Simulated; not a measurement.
**Geometry relaxation, with input and output: InNH₃**

The run: geometry relaxation of InNH₃, multiplicity 2, SMILES [NH2][InH]. Method and program: wB97X-V/def2-SVP, UKS, core potentials def2-SVP.

The geometry comes from this level: PBE0-D4/def2-TZVP. Figures and captions count atoms from 1; the log counts them from 0 in places.

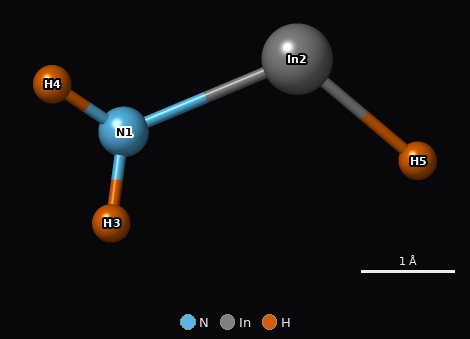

Figure 1. The input geometry (ball-and-stick view, seen at a tilt; atoms are numbered from 1 in the order of the input). Sticks mark near contacts.

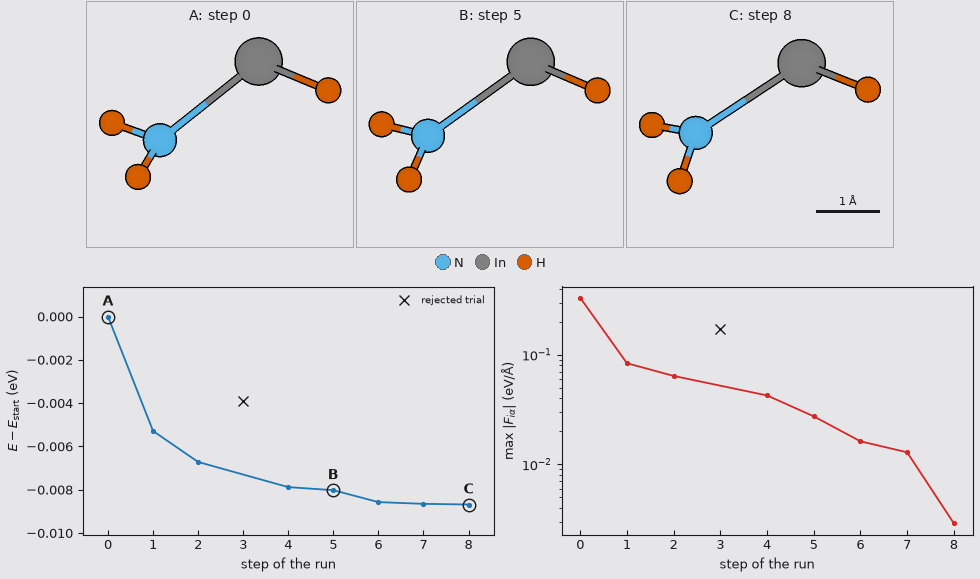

Figure 2. Frames of the relaxation (ball-and-stick view, seen at a tilt) above the curves, on which the letters mark them (the first geometry is step 0 here and step 1 in the log).

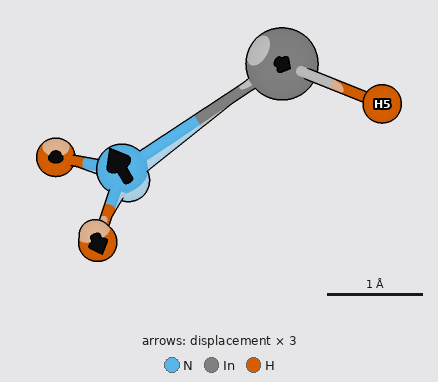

Figure 3. Start (faint) and end (solid) with the displacements as black arrows, magnified 3 times (ball-and-stick view, seen at a tilt). The two geometries are laid on each other by the best rigid fit. N1 moves most after the best rigid fit: 0.16 Å. By element the largest moves are N 0.16 Å, H 0.08 Å, In 0.07 Å. Among the contacts that change: N1–In2 2.036 → 2.028 Å, N1–H4 1.009 → 1.015 Å, N1–H3 1.011 → 1.016 Å. Among the angles that change: In2–N1–H3 120.0° → 124.2°, In2–N1–H4 120.8° → 124.9°. Over 8 geometry steps the energy falls by 0.009 eV. The largest force component goes from 0.33 to 0.0029 eV/Å. The line search rejected the trial step at point 3 (counted from 0) and went back. (Atoms are counted from 1 in the order of the input.)

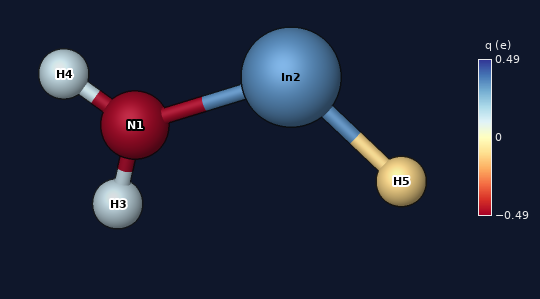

Figure 4. Mulliken charges, as the colour of each atom (ball-and-stick view, seen at a tilt; atoms are numbered from 1 in the order of the input). By element: N −0.47, In +0.34 and H −0.11 to +0.12 e.

The input and output of the run follow.

Input:
```yaml
crystal:
  periodic: [false, false, false]
  atoms:
    - symbol: "N"
      position_ang: [-0.299400, -0.736500, 0.264700]
    - symbol: In
      position_ang: [0.846600, 0.946400, 0.296000]
    - symbol: H
      position_ang: [-0.846800, -0.960800, -0.554700]
    - symbol: H
      position_ang: [0.017600, -1.585600, 0.707600]
    - symbol: H
      position_ang: [0.331900, 2.262600, -0.755100]
basis:
  gaussian: {orbitals: def2-SVP}
magnetization: {spin_polarized: true, initial_magnetization: 1}
hamiltonian: {xc: {name: wB97X-V}}
relax: {}
```

Command:
```bash
dft run in.yaml --threads 1 --pin off --max-ram 3480MiB --events-out events.jsonl --progress --plain --runs-dir runs
```

What the program printed:
```
The last accepted step is kept in runs//last_step.txt (removed where the run ends without a failure and the disk answers)
Functional definition: wB97X-V
  name "wB97X-V"
  parameter omega = 0.3/bohr
  parameter cx = 0.167
  parameter cx1 = 0.603
  parameter cx2 = 1.194
  parameter css0 = 0.556
  parameter css1 = -0.257
  parameter cos0 = 1.219
  parameter cos1 = -1.850
  parameter b = 6.0
  parameter c = 0.01
  exchange = spin_sum(e_x_unif_sr(omega)*poly(b97_u_x, 1 - cx, cx1, cx2)) + cx*exact_x_sr(omega) + exact_x_lr(omega)
  correlation = spin_sum(e_c_pw_same_spin*poly(b97_u_same, css0, css1))
      + integral(e_c_pw_opposite_spin*poly(b97_u_opposite, cos0, cos1)) + vv10(b, c)
692 factors; integrals over basis functions are off by at most 3.2e-4 eV
193 factors; integrals over basis functions are off by at most 2.5e-6 eV
mean field evaluation 1: about -6703.8508 eV, gradient 3.4e1 eV
mean field evaluation 2: about -6700.0101 eV, gradient 4.4e1 eV
mean field evaluation 4: about -6709.0684 eV, gradient 6.2e-1 eV
mean field evaluation 8: about -6709.0919 eV, gradient 5.0e-2 eV
mean field evaluation 16: about -6709.0920 eV, gradient 1.7e-4 eV
mean field -6709.09197033 eV, -246.5545823239 hartree, gradient 3.7e-5 eV, S^2 0.754633; 0 other end points of the search recorded, 0 dependent functions left out
the calculation of the forces begins
reference -6709.09196953 eV, -246.5545822945 hartree; 16, 15 occupied and 39, 40 virtual orbitals, 692 factors
relax step   1: F+E_penalty+E_count = -6709.09197033 eV  Δ(F+E_penalty+E_count) = +0.000e0 eV  max|allowed force component| = 3.316e-1 eV/Å  Δτ_max = 0.0000 Å  (33 SCF iters, accepted)
these checks for a lower state are left out or cut short: starts, cluster_reference, orbital_swaps, neighbouring_geometries, increment
692 factors; integrals over basis functions are off by at most 3.1e-4 eV
193 factors; integrals over basis functions are off by at most 2.5e-6 eV
mean field -6709.09725457 eV, -246.5547765160 hartree, gradient 5.4e-5 eV, S^2 0.754683; 0 other end points of the search recorded, 0 dependent functions left out
the calculation of the forces begins
reference -6709.09725375 eV, -246.5547764860 hartree; 16, 15 occupied and 39, 40 virtual orbitals, 692 factors
relax step   2: F+E_penalty+E_count = -6709.09725457 eV  Δ(F+E_penalty+E_count) = -5.284e-3 eV  max|allowed force component| = 8.389e-2 eV/Å  Δτ_max = 0.0281 Å  (32 SCF iters, accepted)
these checks for a lower state are left out or cut short: starts, cluster_reference, orbital_swaps, neighbouring_geometries, increment
692 factors; integrals over basis functions are off by at most 3.2e-4 eV
193 factors; integrals over basis functions are off by at most 2.6e-6 eV
mean field -6709.09868440 eV, -246.5548290614 hartree, gradient 5.9e-5 eV, S^2 0.754648; 0 other end points of the search recorded, 0 dependent functions left out
the calculation of the forces begins
reference -6709.09868359 eV, -246.5548290314 hartree; 16, 15 occupied and 39, 40 virtual orbitals, 692 factors
relax step   3: F+E_penalty+E_count = -6709.09868440 eV  Δ(F+E_penalty+E_count) = -1.430e-3 eV  max|allowed force component| = 6.423e-2 eV/Å  Δτ_max = 0.0223 Å  (31 SCF iters, accepted)
these checks for a lower state are left out or cut short: starts, cluster_reference, orbital_swaps, neighbouring_geometries, increment
692 factors; integrals over basis functions are off by at most 3.1e-4 eV
193 factors; integrals over basis functions are off by at most 2.6e-6 eV
mean field evaluation 32: about -6709.0858 eV, gradient 7.0e-2 eV
mean field -6709.09584669 eV, -246.5547247774 hartree, gradient 1.7e-5 eV, S^2 0.754198; 0 other end points of the search recorded, 0 dependent functions left out
the calculation of the forces begins
reference -6709.09584591 eV, -246.5547247487 hartree; 16, 15 occupied and 39, 40 virtual orbitals, 692 factors
relax step   4: F+E_penalty+E_count = -6709.09584669 eV  Δ(F+E_penalty+E_count) = +2.838e-3 eV  max|allowed force component| = 1.720e-1 eV/Å  Δτ_max = 0.0521 Å  (34 SCF iters, rejected (line search))
these checks for a lower state are left out or cut short: starts, cluster_reference, orbital_swaps, neighbouring_geometries, increment
692 factors; integrals over basis functions are off by at most 3.2e-4 eV
193 factors; integrals over basis functions are off by at most 2.6e-6 eV
mean field -6709.09984623 eV, -246.5548717577 hartree, gradient 6.0e-5 eV, S^2 0.754577; 0 other end points of the search recorded, 0 dependent functions left out
the calculation of the forces begins
reference -6709.09984542 eV, -246.5548717279 hartree; 16, 15 occupied and 39, 40 virtual orbitals, 692 factors
relax step   5: F+E_penalty+E_count = -6709.09984623 eV  Δ(F+E_penalty+E_count) = -1.162e-3 eV  max|allowed force component| = 4.263e-2 eV/Å  Δτ_max = 0.0260 Å  (30 SCF iters, accepted)
these checks for a lower state are left out or cut short: starts, cluster_reference, orbital_swaps, neighbouring_geometries, increment
692 factors; integrals over basis functions are off by at most 3.2e-4 eV
193 factors; integrals over basis functions are off by at most 2.5e-6 eV
mean field -6709.09998805 eV, -246.5548769694 hartree, gradient 5.2e-5 eV, S^2 0.754596; 0 other end points of the search recorded, 0 dependent functions left out
the calculation of the forces begins
reference -6709.09998723 eV, -246.5548769393 hartree; 16, 15 occupied and 39, 40 virtual orbitals, 692 factors
relax step   6: F+E_penalty+E_count = -6709.09998805 eV  Δ(F+E_penalty+E_count) = -1.418e-4 eV  max|allowed force component| = 2.748e-2 eV/Å  Δτ_max = 0.0159 Å  (31 SCF iters, accepted)
these checks for a lower state are left out or cut short: starts, cluster_reference, orbital_swaps, neighbouring_geometries, increment
692 factors; integrals over basis functions are off by at most 3.2e-4 eV
193 factors; integrals over basis functions are off by at most 2.6e-6 eV
mean field -6709.10053836 eV, -246.5548971931 hartree, gradient 6.9e-5 eV, S^2 0.754564; 0 other end points of the search recorded, 0 dependent functions left out
the calculation of the forces begins
reference -6709.10053755 eV, -246.5548971633 hartree; 16, 15 occupied and 39, 40 virtual orbitals, 692 factors
relax step   7: F+E_penalty+E_count = -6709.10053836 eV  Δ(F+E_penalty+E_count) = -5.503e-4 eV  max|allowed force component| = 1.626e-2 eV/Å  Δτ_max = 0.0357 Å  (30 SCF iters, accepted)
these checks for a lower state are left out or cut short: starts, cluster_reference, orbital_swaps, neighbouring_geometries, increment
692 factors; integrals over basis functions are off by at most 3.2e-4 eV
193 factors; integrals over basis functions are off by at most 2.6e-6 eV
mean field -6709.10061792 eV, -246.5549001167 hartree, gradient 5.2e-5 eV, S^2 0.754558; 0 other end points of the search recorded, 0 dependent functions left out
the calculation of the forces begins
reference -6709.10061711 eV, -246.5549000870 hartree; 16, 15 occupied and 39, 40 virtual orbitals, 692 factors
relax step   8: F+E_penalty+E_count = -6709.10061792 eV  Δ(F+E_penalty+E_count) = -7.956e-5 eV  max|allowed force component| = 1.291e-2 eV/Å  Δτ_max = 0.0154 Å  (31 SCF iters, accepted)
these checks for a lower state are left out or cut short: starts, cluster_reference, orbital_swaps, neighbouring_geometries, increment
692 factors; integrals over basis functions are off by at most 3.2e-4 eV
193 factors; integrals over basis functions are off by at most 2.6e-6 eV
mean field -6709.10064860 eV, -246.5549012442 hartree, gradient 5.2e-5 eV, S^2 0.754562; 0 other end points of the search recorded, 0 dependent functions left out
the calculation of the forces begins
reference -6709.10064779 eV, -246.5549012145 hartree; 16, 15 occupied and 39, 40 virtual orbitals, 692 factors
relax step   9: F+E_penalty+E_count = -6709.10064860 eV  Δ(F+E_penalty+E_count) = -3.068e-5 eV  max|allowed force component| = 2.904e-3 eV/Å  Δτ_max = 0.0201 Å  (31 SCF iters, accepted)
692 factors; integrals over basis functions are off by at most 3.2e-4 eV
193 factors; integrals over basis functions are off by at most 2.6e-6 eV
mean field evaluation 64: about -6709.1006 eV, gradient 5.2e-5 eV
mean field -6709.10064860 eV, -246.5549012442 hartree, gradient 5.2e-5 eV, S^2 0.754562; 1 other end points of the search recorded, 0 dependent functions left out
the calculation of the forces begins
reference -6709.10064779 eV, -246.5549012145 hartree; 16, 15 occupied and 39, 40 virtual orbitals, 692 factors
Total energy: -6709.10064779 eV, -246.5549012145 hartree
Atom 0 at    -0.178303    -0.775001     0.163667 Å, force    -0.002294    -0.002904    -0.000424 eV/Å
Atom 1 at     0.816005     0.983330     0.341731 Å, force     0.000942     0.002530     0.000033 eV/Å
Atom 2 at    -0.916930    -0.947716    -0.512976 Å, force     0.001202    -0.000585     0.001568 eV/Å
Atom 3 at    -0.015608    -1.595119     0.738783 Å, force    -0.000284     0.001249    -0.001458 eV/Å
Atom 4 at     0.344736     2.260606    -0.772705 Å, force     0.000435    -0.000290     0.000280 eV/Å
Dipole moment:    -0.018073    -0.142644     0.055004 e Å
```

Trajectory as extended XYZ (Å, eV, eV/Å), 9 frames, from step=1 to step=9:
```
5
Properties=species:S:1:pos:R:3:forces:R:3 step=1 energy=-6709.09197
N    -0.2994   -0.7365    0.2647    0.1219   0.3316   0.0734
In    0.8466    0.9464    0.2960    0.0281   0.0855   0.0188
H    -0.8468   -0.9608   -0.5547   -0.2288  -0.0921  -0.2623
H     0.0176   -1.5856    0.7076    0.0758  -0.3180   0.1705
H     0.3319    2.2626   -0.7551    0.0029  -0.0070  -0.0004
5
Properties=species:S:1:pos:R:3:forces:R:3 step=2 energy=-6709.09725
N    -0.2778   -0.7407    0.2473    0.0839   0.0633  -0.0048
In    0.8538    0.9570    0.2958   -0.0523  -0.0509   0.0153
H    -0.8598   -0.9682   -0.5556   -0.0310  -0.0032  -0.0025
H     0.0040   -1.5929    0.7235   -0.0061  -0.0041  -0.0002
H     0.3296    2.2708   -0.7524    0.0055  -0.0051  -0.0078
5
Properties=species:S:1:pos:R:3:forces:R:3 step=3 energy=-6709.09868
N    -0.2596   -0.7449    0.2350    0.0242  -0.0166  -0.0431
In    0.8461    0.9658    0.3088   -0.0520  -0.0594   0.0009
H    -0.8739   -0.9650   -0.5479    0.0373   0.0278   0.0642
H     0.0030   -1.5979    0.7226   -0.0140   0.0535  -0.0218
H     0.3343    2.2680   -0.7600    0.0044  -0.0053  -0.0003
5
Properties=species:S:1:pos:R:3:forces:R:3 step=4 energy=-6709.09585 accepted=F
N    -0.2291   -0.7545    0.2097    0.1408   0.1557   0.0900
In    0.8072    0.9844    0.3382    0.0930  -0.1442   0.1382
H    -0.9011   -0.9436   -0.5228   -0.1445  -0.0836  -0.1526
H     0.0176   -1.6004    0.7084   -0.0159  -0.0999   0.0570
H     0.3553    2.2401   -0.7750   -0.0734   0.1720  -0.1327
5
Properties=species:S:1:pos:R:3:forces:R:3 step=5 energy=-6709.09985
N    -0.2395   -0.7502    0.2193   -0.0120  -0.0426  -0.0323
In    0.8373    0.9702    0.3176   -0.0072  -0.0116   0.0086
H    -0.8850   -0.9602   -0.5397    0.0273   0.0169   0.0426
H    -0.0004   -1.5985    0.7251   -0.0075   0.0349  -0.0136
H     0.3375    2.2647   -0.7638   -0.0006   0.0024  -0.0053
5
Properties=species:S:1:pos:R:3:forces:R:3 step=6 energy=-6709.09999
N    -0.2274   -0.7513    0.2092    0.0193  -0.0175   0.0086
In    0.8387    0.9730    0.3285   -0.0275  -0.0084  -0.0165
H    -0.8899   -0.9514   -0.5360    0.0035   0.0079   0.0076
H    -0.0039   -1.5969    0.7247   -0.0075   0.0025  -0.0022
H     0.3324    2.2527   -0.7678    0.0122   0.0155   0.0025
5
Properties=species:S:1:pos:R:3:forces:R:3 step=7 energy=-6709.10054
N    -0.2032   -0.7648    0.1868    0.0126   0.0163   0.0011
In    0.8249    0.9781    0.3328   -0.0037  -0.0015  -0.0002
H    -0.9047   -0.9513   -0.5250    0.0024  -0.0138   0.0115
H    -0.0086   -1.5973    0.7337   -0.0126   0.0002  -0.0132
H     0.3413    2.2615   -0.7697    0.0013  -0.0012   0.0008
5
Properties=species:S:1:pos:R:3:forces:R:3 step=8 energy=-6709.10062
N    -0.1920   -0.7686    0.1769   -0.0060  -0.0129  -0.0027
In    0.8209    0.9805    0.3371    0.0046   0.0088   0.0013
H    -0.9102   -0.9496   -0.5197    0.0076  -0.0044   0.0115
H    -0.0116   -1.5967    0.7355   -0.0068   0.0075  -0.0099
H     0.3428    2.2605   -0.7713    0.0005   0.0009  -0.0002
5
Properties=species:S:1:pos:R:3:forces:R:3 step=9 energy=-6709.10065
N    -0.1783   -0.7750    0.1637   -0.0023  -0.0029  -0.0004
In    0.8160    0.9833    0.3417    0.0009   0.0025   0.0000
H    -0.9169   -0.9477   -0.5130    0.0012  -0.0006   0.0016
H    -0.0156   -1.5951    0.7388   -0.0003   0.0012  -0.0015
H     0.3447    2.2606   -0.7727    0.0004  -0.0003   0.0003
```

Results in brief:

```csv
quantity,value
outcome,converged
total energy,−246.554901 hartree
basis functions,55
largest force,0.004 eV/Å
⟨S²⟩,0.755
SCF solution under orbital rotations,stable
dipole moment,0.74 D
hardware,"1 thread of Arm Neoverse V1, 24 GiB of memory available, shared host"
wall time,77 s
peak memory,0.22 GiB
```
